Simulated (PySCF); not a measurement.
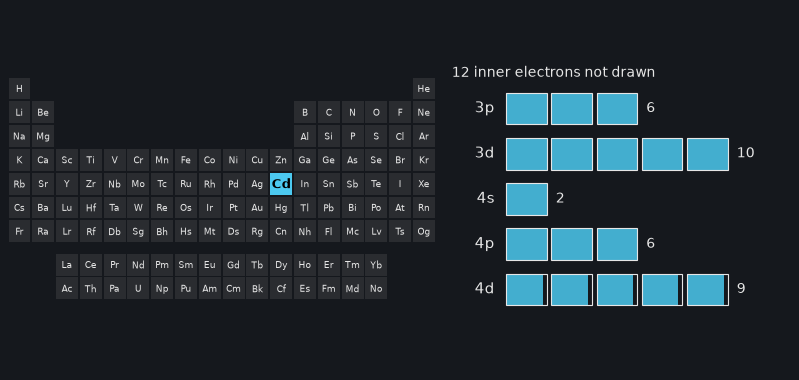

*Left, the place of cadmium in the periodic table; right, the outer shells of the nominal configuration: a box for each of the 2l + 1 orbitals, shaded by the share of the shell that is filled, with the electron count at the right.*

# Atomic calculation, with input and output: Cd³⁺

System: Cd³⁺, configuration 1s2 2s2 2p6 3s2 3p6 3d10 4s2 4p6 4d9, multiplicity 2.
Method: unrestricted MN15, cc-pVDZ-PP with ECP28, scalar-relativistic core potential (PySCF).

### Input
```python
from pyscf import gto, scf, dft, mp, cc
import basis_set_exchange as bse
txt = bse.get_basis("cc-pVDZ-PP", elements=["Cd"], fmt="nwchem", header=False)
cut = txt.index("\nECP")
mol = gto.M(atom="Cd 0 0 0", charge=3, spin=1, symmetry="D2h",
            basis=gto.basis.parse(txt[:cut]),
            ecp={"Cd": gto.basis.parse_ecp(txt[cut:])})
mf = dft.UKS(mol, xc="MN15")
mf.irrep_nelec = {'Ag': (3, 2), 'B1g': (1, 1), 'B2g': (1, 1), 'B3g': (1, 1), 'B1u': (1, 1), 'B2u': (1, 1), 'B3u': (1, 1)}
mf.kernel()
```

The script is an equivalent of what the driver set up; the driver computed the properties (radii, ⟨L²⟩, response) afterwards. It also set what the script leaves out: max_cycle = 50, level_shift = 0.1, guess = atom. It held the occupations shell by shell, which the script's counts by irreducible representation don't always enforce.

Hardware: 1 thread of Arm Neoverse N1, 23 GiB of memory available, shared host.

The run was one of a batch that the task file lists, launched with:
```bash
OMP_NUM_THREADS=1 python <driver script> TASK.json OUT
```

### The program's output (extracts)
```
damping factor = 0
level_shift factor = 0.1
DIIS = <class 'pyscf.scf.diis.CDIIS'>
diis_start_cycle = 1
diis_space = 10
diis_damp = 0
SCF conv_tol = 1e-09
SCF conv_tol_grad = None
number electrons alpha = 9  beta = 8
irrep_nelec {'Ag': (3, 2), 'B1g': (1, 1), 'B2g': (1, 1), 'B3g': (1, 1), 'Au': (0, 0), 'B1u': (1, 1), 'B2u': (1, 1), 'B3u': (1, 1)}
XC functionals = MN15
    H. S. Yu, X. He, S. L. Li, and D. G. Truhlar.,  Chem. Sci. 7, 5032-5051 (2016)
    H. S. Yu, X. He, S. L. Li, and D. G. Truhlar.,  Chem. Sci. 7, 5032-5051 (2016)
alpha HOMO (Ag) = -0.50082063036571  LUMO (Ag) = -0.268151523207419

WARN: HOMO -0.50082063036571 >= LUMO -0.500820630365708

cycle= 1 E= -164.808636250468  delta_E= 2.56  |g|= 0.887  |ddm|= 1.84
alpha HOMO (Ag) = -2.03819322420748  LUMO (Ag) = -1.08178143049291
  HOMO = -2.03661889196  LUMO = -1.7457245008  gap/eV = 7.91564
cycle= 2 E= -164.953915801716  delta_E= -0.145  |g|= 0.671  |ddm|= 1.75
alpha HOMO (Ag) = -1.80499465141574  LUMO (Ag) = -0.993259139075917
  HOMO = -1.80104175391  LUMO = -1.49811832346  gap/eV = 8.24297
cycle= 3 E= -165.037604334117  delta_E= -0.0837  |g|= 0.0614  |ddm|= 1.07
alpha HOMO (Ag) = -1.77282597396677  LUMO (Ag) = -0.971636537237642
  HOMO = -1.76581876672  LUMO = -1.46077787176  gap/eV = 8.30059
cycle= 4 E= -165.038333742536  delta_E= -0.000729  |g|= 0.0024  |ddm|= 0.0997
alpha HOMO (Ag) = -1.77254544584383  LUMO (Ag) = -0.971441424676578
  HOMO = -1.76565486918  LUMO = -1.46054272348  gap/eV = 8.30252
cycle= 5 E= -165.03834121122  delta_E= -7.47e-06  |g|= 0.00112  |ddm|= 0.00541
alpha HOMO (Ag) = -1.77259546495855  LUMO (Ag) = -0.971457622409766
  HOMO = -1.76567190959  LUMO = -1.46052607806  gap/eV = 8.30344
cycle= 6 E= -165.038347982501  delta_E= -6.77e-06  |g|= 0.00114  |ddm|= 0.00515
alpha HOMO (Ag) = -1.77260130792484  LUMO (Ag) = -0.97146040781887
  HOMO = -1.76567222414  LUMO = -1.46055474012  gap/eV = 8.30267
cycle= 7 E= -165.038343761703  delta_E= 4.22e-06  |g|= 0.00138  |ddm|= 0.00319
alpha HOMO (Ag) = -1.77260238987631  LUMO (Ag) = -0.971459353398711
  HOMO = -1.76567412649  LUMO = -1.46053918555  gap/eV = 8.30314
cycle= 8 E= -165.038346401316  delta_E= -2.64e-06  |g|= 0.00126  |ddm|= 0.002
alpha HOMO (Ag) = -1.7725992114152  LUMO (Ag) = -0.971459018869003
  HOMO = -1.76567175159  LUMO = -1.46054892805  gap/eV = 8.30281
cycle= 9 E= -165.038344603835  delta_E= 1.8e-06  |g|= 0.00136  |ddm|= 0.00136
alpha HOMO (Ag) = -1.77259577022407  LUMO (Ag) = -0.971459295471036
  HOMO = -1.76566882336  LUMO = -1.4605558334  gap/eV = 8.30255
cycle= 10 E= -165.038341746684  delta_E= 2.86e-06  |g|= 0.00137  |ddm|= 0.00221
alpha HOMO (Ag) = -1.77243267752851  LUMO (Ag) = -0.97147091320306
  HOMO = -1.76564137248  LUMO = -1.46045511568  gap/eV = 8.30454
cycle= 11 E= -165.038294906857  delta_E= 4.68e-05  |g|= 0.00317  |ddm|= 0.0487
alpha HOMO (Ag) = -1.77247939010491  LUMO (Ag) = -0.971464227330928
  HOMO = -1.76563563299  LUMO = -1.46047854946  gap/eV = 8.30375
cycle= 12 E= -165.038289060865  delta_E= 5.85e-06  |g|= 0.00126  |ddm|= 0.016
alpha HOMO (Ag) = -1.77251694468202  LUMO (Ag) = -0.97145913582956
  HOMO = -1.76563994649  LUMO = -1.46061433515  gap/eV = 8.30017
cycle= 13 E= -165.038285527215  delta_E= 3.53e-06  |g|= 0.001  |ddm|= 0.0158
alpha HOMO (Ag) = -1.77255998632537  LUMO (Ag) = -0.971457805074552
  HOMO = -1.76564425798  LUMO = -1.46072624265  gap/eV = 8.29724
cycle= 14 E= -165.038285325319  delta_E= 2.02e-07  |g|= 0.000333  |ddm|= 0.00508
alpha HOMO (Ag) = -1.77256045601312  LUMO (Ag) = -0.971458154940186
  HOMO = -1.76564594333  LUMO = -1.46072378532  gap/eV = 8.29735
cycle= 15 E= -165.038285304411  delta_E= 2.09e-08  |g|= 0.00011  |ddm|= 0.00166
alpha HOMO (Ag) = -1.77256439116135  LUMO (Ag) = -0.971457924185026
  HOMO = -1.76564577192  LUMO = -1.46073596069  gap/eV = 8.29702
cycle= 16 E= -165.038285302173  delta_E= 2.24e-09  |g|= 3.6e-05  |ddm|= 0.000547
alpha HOMO (Ag) = -1.77256406747236  LUMO (Ag) = -0.971458091918575
  HOMO = -1.76564613028  LUMO = -1.46073426249  gap/eV = 8.29707
cycle= 17 E= -165.038285301922  delta_E= 2.51e-10  |g|= 1.2e-05  |ddm|= 0.000182
converged SCF energy = -165.038285301922  <S^2> = 0.75095834  2S+1 = 2.0009581
```

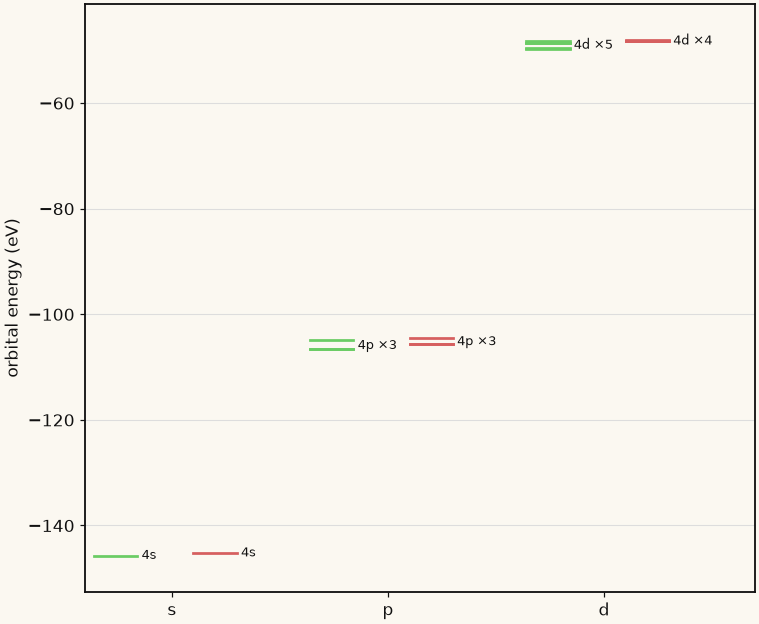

*Orbital energies of the mean field, from the top down to −145.7 eV, by angular momentum, α spin at the left of each column and β at the right; ×n counts the orbitals under one label.*

The highest filled orbital is 4d β at −48.0 eV, the lowest empty one d β at −39.7 eV.

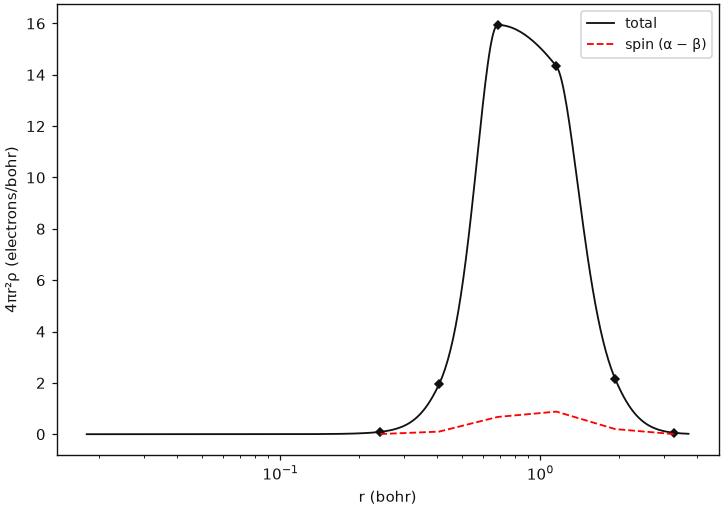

*Spherically averaged radial density 4πr²ρ of the mean field (valence electrons alone, under a core potential) and its spin part; markers are the stored points, which are sparse, and the line is a monotone interpolation between them.*

The largest stored value is 15.9 electrons/bohr at r = 0.69 bohr. Root-mean-square radii of the shells: 4s 0.945, 4p 1.04, 4d 1.30 bohr.

### Summary

```
                                                quantity                value
                                                 outcome            converged
total energy (valence electrons, under a core potential)  −165.038285 hartree
                                                    ⟨S²⟩                0.751
                                                    ⟨L²⟩                 6.01
                                          SCF iterations                   17
                                               wall time                3.6 s
```

### Notes

Caveats: level shift left on, which raises the virtual orbital energies.
